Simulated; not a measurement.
System: black arsenene monolayer.

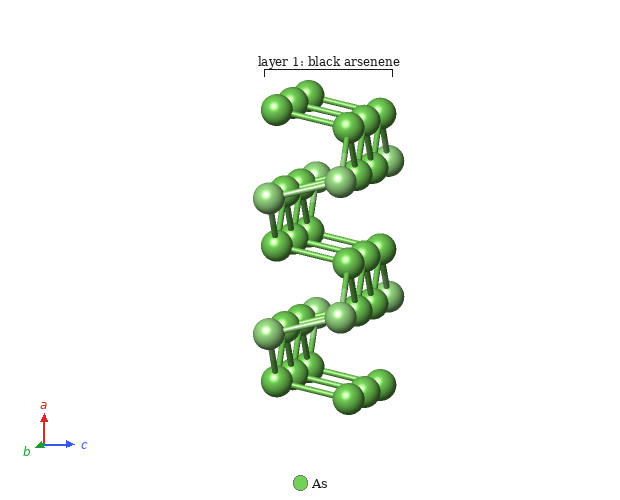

The structure (arsenic green). 2×2×1 cells are drawn. Some periodic images of atoms are drawn too.

The cell holds 4 atoms: 4 As. Its edges and angles: a = 4.512 Å, b = 3.698 Å, c = 20.405 Å, α = 90.0°, β = 90.0°, γ = 90.0°. Vacuum lies along c.

```xyz
4
Lattice="4.5119 0.0000 0.0000 0.0000 3.6982 0.0000 0.0000 0.0000 20.4052" Properties=species:S:1:pos:R:3
As    0.2833    0.0000    9.0000
As    1.9730    1.8491    9.0000
As    4.2286    0.0000   11.4052
As    2.5389    1.8491   11.4051
```

Computed with an electronic-structure code: plane-wave DFT, PBE-D3(BJ), built-in PAW (set soft_1); PAW set soft_1. Settings: cutoff 420 eV, 10×12×1 k-mesh, smearing width 0.02585 eV, 1 layers, stack black arsenene monolayer, PAW set soft 1. Semilocal functionals give gaps that are too small, and excitons are not included. Spin-orbit coupling is left out.

Question: What does the calculation give for the electronic bands?

The 60 valence electrons fill 30 bands exactly, which allows a gap. On this path the gap is indirect, 0.39 eV, with the valence top between Γ and X and the conduction bottom at Γ. The least direct gap is 0.52 eV.

The electronic bands at the labelled points (eV, zero at the Fermi level of the run, which the smearing sets inside the gap):

```
point  band 27  band 28  band 29  band 30  band 31  band 32  band 33  band 34
    Γ    -3.39    -2.20    -1.73    -0.48     0.23     1.66     2.23     2.93
    X    -2.26    -2.25    -1.05    -1.05     1.09     1.09     2.23     2.23
    S    -4.45    -4.45    -2.03    -2.03     2.22     2.23     4.34     4.34
    Γ    -3.39    -2.20    -1.73    -0.48     0.23     1.66     2.23     2.93
    Y    -2.64    -2.63    -2.31    -2.31     0.79     0.79     1.16     1.16
    S    -4.45    -4.45    -2.03    -2.03     2.22     2.23     4.34     4.34
```

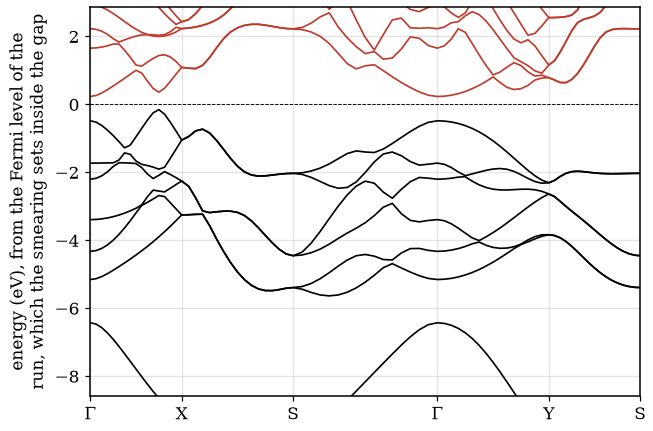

Electronic bands along the path; lines of filled and empty bands in two colours.

Measured cost of this study's runs, whether or not they are used above (PBE-D3(BJ), As, 4 atoms, cutoff 420 eV), all on 2 threads of Arm Neoverse V1, shared host:

| run | k-mesh | runs | wall time |
| --- | --- | --- | --- |
| cell relaxation | 8×8×1 | 1 | 2 min |
| SCF, bands and DOS | 10×12×1 | 1 | 47 s |
| SCF and bands | 10×12×1 | 2 | 46 s each |

[Logs are printed without paths, hosts, clocks, repeated set-up lines and the standing remarks that a program may print on its own settings, such as how far it seeks lower states.]

[Hosts, paths, dates, database ids (printed as entryN), source tags and the programs' standing remarks are cut or masked in the printed files.]

[Maps of the electrostatic potential energy from the program leave out the sawtooth potential of an applied field or a dipole correction, so their vacuum need not be flat; planar profiles and work functions include it.]
